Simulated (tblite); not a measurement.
**Geometry relaxation, with input and output: AlNH₃Cl₃**

- system: AlNH₃Cl₃
- method: GFN2-xTB geometry optimisation, gas phase (tblite 0.8.0)

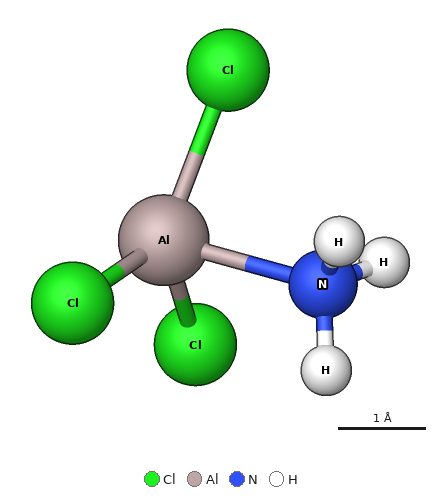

*The structure as given in the input (ball-and-stick view, seen at a tilt). Sticks mark near contacts.*

Bond lengths as drawn: Al–Cl 2.06 to 2.11 Å, Al–N 2.05 Å and H–N 1.00 to 1.03 Å.

### Input file
```
{"job": {"kind": "relax", "xc": "GFN2-xTB", "basis": "xTB"}, "charge": 0, "multiplicity": 1}
Cl     2.081400    -0.346600     0.040600
Al    -0.002300     0.006700    -0.035200
Cl    -0.704600     1.941700    -0.006100
Cl    -1.335400    -1.581900    -0.089700
N      0.086800    -0.215500     2.002600
H     -0.833800    -0.059000     2.404100
H      0.398200    -1.140500     2.238100
H      0.750900     0.463400     2.407800
```

The first line tells a small driver script what to run in tblite; the rest is the geometry in Å.

Command:
```bash
OMP_NUM_THREADS=1 python <driver script> task.json out
```

### The program's output
```
step      E/eV     max force
  0    -527.31202    1.358
  1    -527.35565    0.788
  2    -527.41370    0.883
  3    -527.51558    1.045
  4    -527.57275    0.799
  5    -527.61511    0.564
  6    -527.63251    0.498
  7    -527.65390    0.562
  8    -527.67176    0.558
  9    -527.68408    0.356
 10    -527.68919    0.154
 11    -527.69071    0.116
 12    -527.69171    0.130
 13    -527.69239    0.098
 14    -527.69272    0.049
 15    -527.69292    0.037
 16    -527.69315    0.056
 17    -527.69348    0.074
 18    -527.69382    0.063
 19    -527.69402    0.035
 20    -527.69409    0.032
 21    -527.69414    0.031
 22    -527.69422    0.035
 23    -527.69432    0.044
 24    -527.69444    0.042
 25    -527.69458    0.035
 26    -527.69479    0.046
 27    -527.69503    0.051
 28    -527.69524    0.035
 29    -527.69534    0.024
 30    -527.69539    0.018
 31    -527.69541    0.011
 32    -527.69542    0.008
```

### Trajectory as extended XYZ (Å, eV, eV/Å), 13 of the 33 frames kept, from step=0 to step=32
```
8
Properties=species:S:1:pos:R:3:forces:R:3 step=0 energy=-527.31202
Cl    2.0814   -0.3466    0.0406   -0.3570   0.1040  -0.7810
Al   -0.0023    0.0067   -0.0352    0.4370  -0.2320   0.5830
Cl   -0.7046    1.9417   -0.0061    0.0650  -0.1240  -0.3960
Cl   -1.3354   -1.5819   -0.0897    0.0720   0.1100  -0.6210
N     0.0868   -0.2155    2.0026    0.0240   1.0320   0.8830
H    -0.8338   -0.0590    2.4041    0.0570  -0.0330   0.2040
H     0.3982   -1.1405    2.2381    0.1290  -0.4400   0.2150
H     0.7509    0.4634    2.4078   -0.4270  -0.4170  -0.0870
8
Properties=species:S:1:pos:R:3:forces:R:3 step=3 energy=-527.51558
Cl    2.0431   -0.3345   -0.0724    0.5270  -0.0790  -0.4500
Al    0.0425   -0.0182    0.0432   -0.6830   0.1920  -0.0140
Cl   -0.6931    1.9180   -0.0639    0.1150  -0.2650  -0.1930
Cl   -1.3218   -1.5632   -0.1777    0.1360   0.1320  -0.2980
N     0.0769   -0.1915    2.0883   -0.0090  -0.9600  -0.4120
H    -0.8472   -0.0554    2.4493   -0.3610   0.0960   0.5160
H     0.3993   -1.1485    2.2600   -0.1550   0.3340   0.2220
H     0.7415    0.4615    2.4355    0.4290   0.5500   0.6310
8
Properties=species:S:1:pos:R:3:forces:R:3 step=5 energy=-527.61511
Cl    2.0404   -0.3288   -0.1927    0.2270  -0.0600  -0.1330
Al    0.0425   -0.0288    0.1044   -0.2980   0.1260  -0.4620
Cl   -0.6775    1.8848   -0.1225    0.0240  -0.0060  -0.0270
Cl   -1.3033   -1.5413   -0.2682    0.0340  -0.0280  -0.0880
N     0.0671   -0.1985    2.1449    0.0680   0.1180  -0.2380
H    -0.8676   -0.0497    2.5132    0.1910  -0.0420   0.2910
H     0.3945   -1.1469    2.2952   -0.0630   0.0050   0.3540
H     0.7450    0.4774    2.4882   -0.1840  -0.1120   0.3030
8
Properties=species:S:1:pos:R:3:forces:R:3 step=8 energy=-527.67176
Cl    2.0532   -0.3316   -0.2724   -0.3380   0.0190   0.0560
Al    0.0244   -0.0247    0.0756    0.4430  -0.1150  -0.3200
Cl   -0.6689    1.8750   -0.1590   -0.0770   0.2740  -0.0160
Cl   -1.2914   -1.5370   -0.3298   -0.0600  -0.1470  -0.0430
N     0.0652   -0.1944    2.1529    0.0040   0.1030   0.2360
H    -0.8501   -0.0525    2.5818    0.1490  -0.0340  -0.0180
H     0.3830   -1.1394    2.3580   -0.0040   0.0430   0.1070
H     0.7258    0.4728    2.5552   -0.1170  -0.1440  -0.0010
8
Properties=species:S:1:pos:R:3:forces:R:3 step=11 energy=-527.69071
Cl    2.0406   -0.3332   -0.2938   -0.0050  -0.0250  -0.0090
Al    0.0382   -0.0263    0.0358   -0.0710   0.0400  -0.0590
Cl   -0.6703    1.8888   -0.1704    0.0110   0.0040   0.0110
Cl   -1.2898   -1.5455   -0.3515    0.0420  -0.0050  -0.0080
N     0.0660   -0.1928    2.1652    0.0040  -0.0540   0.0730
H    -0.8385   -0.0549    2.6057   -0.1090   0.0200  -0.0350
H     0.3790   -1.1339    2.3891    0.0390  -0.0350   0.0220
H     0.7161    0.4661    2.5821    0.0890   0.0550   0.0060
8
Properties=species:S:1:pos:R:3:forces:R:3 step=13 energy=-527.69239
Cl    2.0368   -0.3348   -0.2990    0.0310  -0.0260  -0.0140
Al    0.0373   -0.0247    0.0290   -0.0910   0.0360   0.0080
Cl   -0.6697    1.8909   -0.1722    0.0090   0.0020   0.0130
Cl   -1.2866   -1.5469   -0.3564    0.0330  -0.0060  -0.0070
N     0.0662   -0.1945    2.1748    0.0100   0.0150   0.0040
H    -0.8442   -0.0539    2.6062    0.0030   0.0000  -0.0380
H     0.3814   -1.1360    2.3946    0.0110  -0.0020   0.0410
H     0.7201    0.4681    2.5853   -0.0060  -0.0190  -0.0070
8
Properties=species:S:1:pos:R:3:forces:R:3 step=16 energy=-527.69315
Cl    2.0357   -0.3383   -0.3020   -0.0500  -0.0070  -0.0030
Al    0.0308   -0.0208    0.0241    0.0410  -0.0080   0.0380
Cl   -0.6691    1.8945   -0.1714   -0.0060   0.0310   0.0090
Cl   -1.2822   -1.5496   -0.3596    0.0080  -0.0200  -0.0130
N     0.0675   -0.1953    2.1776    0.0070  -0.0140  -0.0320
H    -0.8454   -0.0535    2.6031    0.0090   0.0030  -0.0230
H     0.3830   -1.1358    2.4029   -0.0040   0.0110   0.0250
H     0.7210    0.4672    2.5874   -0.0050   0.0040   0.0000
8
Properties=species:S:1:pos:R:3:forces:R:3 step=19 energy=-527.69402
Cl    2.0272   -0.3445   -0.3048   -0.0210   0.0020  -0.0080
Al    0.0261   -0.0165    0.0295    0.0270  -0.0140  -0.0050
Cl   -0.6690    1.9028   -0.1667    0.0020  -0.0140   0.0230
Cl   -1.2743   -1.5557   -0.3638    0.0040   0.0080  -0.0020
N     0.0707   -0.1976    2.1754    0.0040  -0.0200  -0.0090
H    -0.8457   -0.0521    2.5909   -0.0060   0.0090  -0.0020
H     0.3850   -1.1347    2.4156   -0.0110  -0.0070   0.0000
H     0.7212    0.4665    2.5863    0.0010   0.0350   0.0030
8
Properties=species:S:1:pos:R:3:forces:R:3 step=21 energy=-527.69414
Cl    2.0254   -0.3448   -0.3060    0.0170  -0.0030  -0.0120
Al    0.0273   -0.0171    0.0312   -0.0100  -0.0030  -0.0110
Cl   -0.6688    1.9024   -0.1652    0.0030  -0.0180   0.0250
Cl   -1.2734   -1.5555   -0.3646    0.0020   0.0070   0.0000
N     0.0712   -0.1981    2.1752    0.0030   0.0110   0.0080
H    -0.8461   -0.0515    2.5895    0.0060   0.0040  -0.0080
H     0.3846   -1.1352    2.4164   -0.0060  -0.0040   0.0050
H     0.7210    0.4681    2.5859   -0.0150   0.0070  -0.0070
8
Properties=species:S:1:pos:R:3:forces:R:3 step=24 energy=-527.69444
Cl    2.0240   -0.3471   -0.3121    0.0390  -0.0050  -0.0150
Al    0.0285   -0.0187    0.0303    0.0020  -0.0060   0.0030
Cl   -0.6680    1.8997   -0.1556   -0.0080   0.0140   0.0190
Cl   -1.2707   -1.5552   -0.3673   -0.0210  -0.0170  -0.0050
N     0.0730   -0.1988    2.1752   -0.0130   0.0180   0.0060
H    -0.8457   -0.0490    2.5844   -0.0100  -0.0010  -0.0080
H     0.3826   -1.1359    2.4222    0.0110   0.0220   0.0100
H     0.7176    0.4733    2.5851    0.0000  -0.0250  -0.0090
8
Properties=species:S:1:pos:R:3:forces:R:3 step=27 energy=-527.69503
Cl    2.0270   -0.3543   -0.3278   -0.0180   0.0100  -0.0030
Al    0.0311   -0.0229    0.0278    0.0470  -0.0180   0.0080
Cl   -0.6680    1.8982   -0.1288   -0.0030   0.0070   0.0050
Cl   -1.2677   -1.5592   -0.3740   -0.0150  -0.0050  -0.0030
N     0.0750   -0.1987    2.1746   -0.0240  -0.0240  -0.0270
H    -0.8482   -0.0432    2.5695   -0.0430   0.0010   0.0060
H     0.3806   -1.1324    2.4391    0.0180   0.0330   0.0050
H     0.7115    0.4808    2.5818    0.0400  -0.0030   0.0090
8
Properties=species:S:1:pos:R:3:forces:R:3 step=29 energy=-527.69534
Cl    2.0296   -0.3564   -0.3365   -0.0220   0.0100   0.0030
Al    0.0356   -0.0270    0.0286    0.0070  -0.0050  -0.0050
Cl   -0.6681    1.8960   -0.1156    0.0090  -0.0190   0.0000
Cl   -1.2684   -1.5604   -0.3773    0.0070   0.0160   0.0040
N     0.0737   -0.1980    2.1740   -0.0070  -0.0050  -0.0130
H    -0.8521   -0.0405    2.5636   -0.0130  -0.0020   0.0020
H     0.3808   -1.1288    2.4457    0.0070   0.0110   0.0080
H     0.7102    0.4833    2.5798    0.0110  -0.0060   0.0020
8
Properties=species:S:1:pos:R:3:forces:R:3 step=32 energy=-527.69542
Cl    2.0288   -0.3555   -0.3376    0.0040   0.0040   0.0000
Al    0.0366   -0.0280    0.0289   -0.0060   0.0010  -0.0010
Cl   -0.6673    1.8941   -0.1148    0.0040  -0.0020  -0.0010
Cl   -1.2684   -1.5591   -0.3776   -0.0020   0.0020   0.0010
N     0.0729   -0.1978    2.1737    0.0010   0.0020   0.0040
H    -0.8533   -0.0405    2.5636    0.0040  -0.0020  -0.0030
H     0.3814   -1.1276    2.4466    0.0000   0.0000   0.0050
H     0.7106    0.4828    2.5796   -0.0050  -0.0040  -0.0050
```

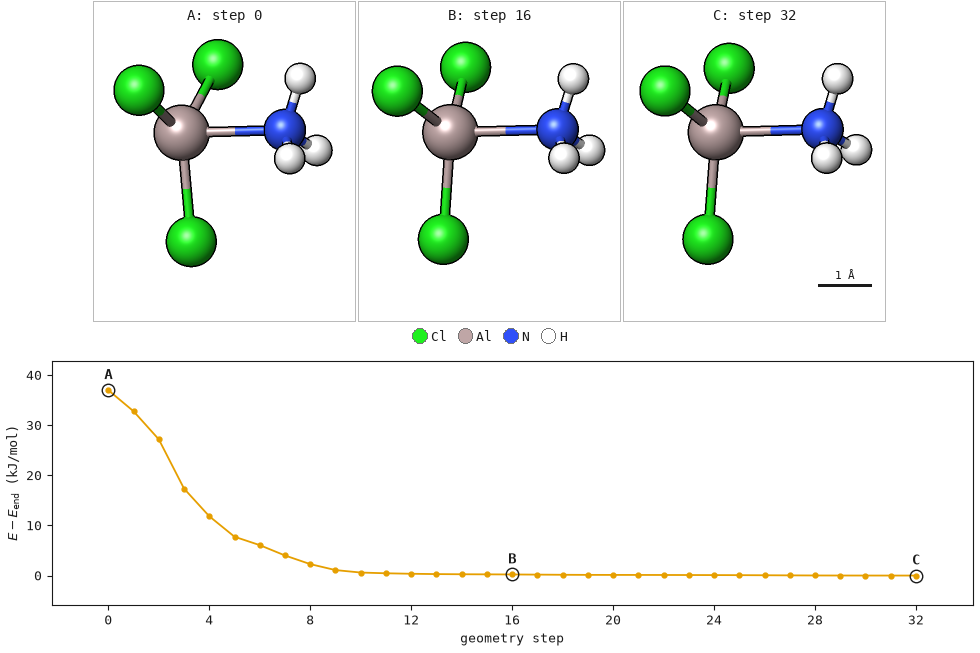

*Frames of the relaxation (ball-and-stick view, seen at a tilt) above the curves, on which the letters mark them (steps are counted from 0).*

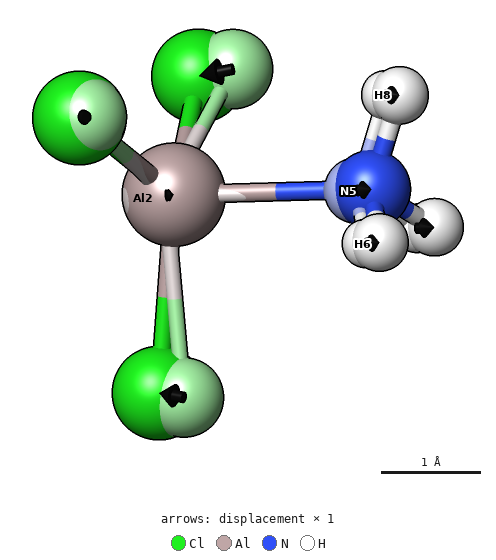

*Start (faint) and end (solid) with the displacements as black arrows, at true length (ball-and-stick view, seen at a tilt). The two geometries are laid on each other by the best rigid fit.*

The largest move after the best rigid fit is that of Cl1, 0.38 Å. By element the largest moves are Cl 0.38 Å, H 0.21 Å, N 0.17 Å, Al 0.08 Å. Among the contacts that change: Al2–N5 2.052 → 2.152 Å, Cl1–Al2 2.115 → 2.052 Å, Al2–Cl4 2.075 → 2.052 Å, N5–H8 1.033 → 1.017 Å. Among the angles that change: Cl1–Al2–N5 84.5° → 98.6°, Cl4–Al2–N5 88.3° → 98.6°, Cl3–Al2–N5 95.9° → 98.6°. After 32 geometry steps the energy has fallen by 37.0 kJ/mol. The largest force component goes from 1 to 0.006 eV/Å. (Atoms are counted from 1 in the order of the input.)

### Key numbers

- outcome: converged
- total energy: −527.6954 eV
- hardware: 1 CPU thread, shared host
- peak memory: 0.35 GiB

The GFN2-xTB geometry optimisation behind this (8 atoms in its input) needed 0.32 s of wall time on one thread of Arm Neoverse V2. The machine was shared with other jobs, which can slow a run.
